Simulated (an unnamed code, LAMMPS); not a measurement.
# Settings and their price: rapidly quenched Fe77P23 (at. %) (66 atoms)

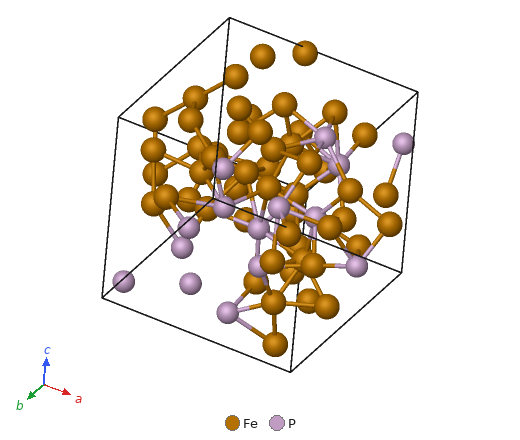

The cell (iron orange, phosphorus pink). Bonds to atoms that aren't drawn are left out. Some periodic images of atoms are drawn too.

Density of this cell: 6.12 g/cm³. The cell holds 66 atoms: 51 Fe and 15 P. Cell: a = 9.652 Å, b = 9.652 Å, c = 9.652 Å, α = 90.0°, β = 90.0°, γ = 90.0°. 66 atoms (51 Fe, 15 P) placed at random at 5.78 g/cm³, melted at 2200 K for 10 ps at fixed volume with the EAM Fe-P potential (Ackland et al., J. Phys.: Condens. Matter 16, S2629 (2004)). Quenched from 2200 K to 300 K at 30 K/ps and zero pressure, held 5 ps.

Geometry: as in the input.

Reference run: Kohn-Sham DFT, PBE, PAW (set soft_2), plane waves (unnamed code), cutoff 750 eV, k-mesh 2×2×2, methfessel-paxton smearing of 0.15 eV, spin polarised, started with 51 parallel moments, ending at 112.2 μB in the cell.

```
r.m.s. force component                           : 0.6052 eV/Å
spacing of highest filled and lowest empty level : 0.0007 eV
SCF cycles                                       : 40
time                                             : 17 min on 8 threads of Arm Neoverse V2, shared host
```

Q: Estimate how much each variant changes the results, and its time and memory.
- support functions medium
- support functions low
- support functions medium, radius 3.56 Å

Each row is set against the run with plane waves at 750 eV (Kohn-Sham DFT, PBE, PAW (set soft_2), plane waves; r.m.s. force component 0.605 eV/Å). Energies are set beside the reference only for runs with its functional, potentials and electron count. Times are for 8 threads of Arm Neoverse V2, shared host.

| run | Δ force, r.m.s. (meV/Å) | share of r.m.s. force (%) | Δ energy (meV/atom) | cycles | time | host memory (GiB) | moment (μB) |
| --- | --- | --- | --- | --- | --- | --- | --- |
| reference | - | - | - | 40 | 17 min | 13 | 112.2 |
| support functions medium | 0.571 | 0.0944 | -0.0537 | 39 | 7.6 min | 4.2 | 112.2 |
| support functions low | 0.659 | 0.109 | -0.0513 | 36 | 7 min | 4.2 | 112.2 |
| support functions medium, radius 3.56 Å | 0.765 | 0.126 | -0.0532 | 38 | 6.7 min | 4.0 | 112.2 |

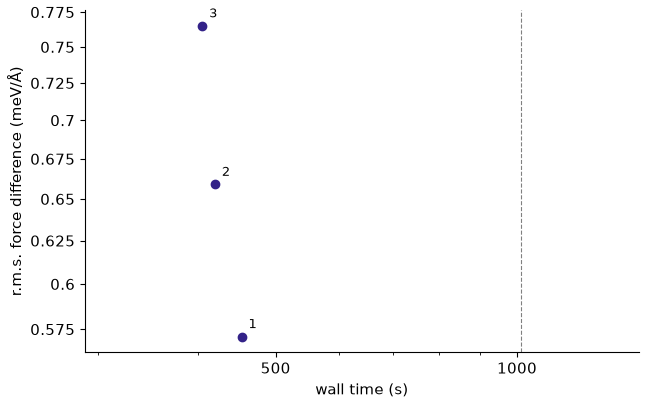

Force difference from the reference against wall time; the dashed line marks the reference's time. Points: 1 support functions medium; 2 support functions low; 3 support functions medium, radius 3.56 Å.

Among numerical settings the force difference runs from 0.57 meV/Å (support functions medium) to 0.77 meV/Å (support functions medium, radius 3.56 Å). Support functions medium, radius 3.56 Å takes 40 % of the reference's time (whose cutoff is raised) (on a shared host, so roughly) and keeps forces within 0.13 %. At 66 atoms the fastest of the runs at a preset level, support functions low, takes 0.41 times the time of plane waves, in 36 SCF cycles against 40. Differences between support functions and plane waves include what basis error the plane-wave run still has. In the spin-polarised runs the search for a state of lower energy was switched off. The run was spin polarised, started with 51 parallel moments, ending at 112.2 μB in the cell; that starting order needn't be the real material's, and it bears on forces, charges and levels.

[Logs are printed without paths, hosts, clocks, repeated set-up lines and the standing remarks that a program may print on its own settings, such as how far it seeks lower states.]

[Hosts, paths, dates, database ids (printed as entryN), source tags and the programs' standing remarks are cut or masked in the printed files.]
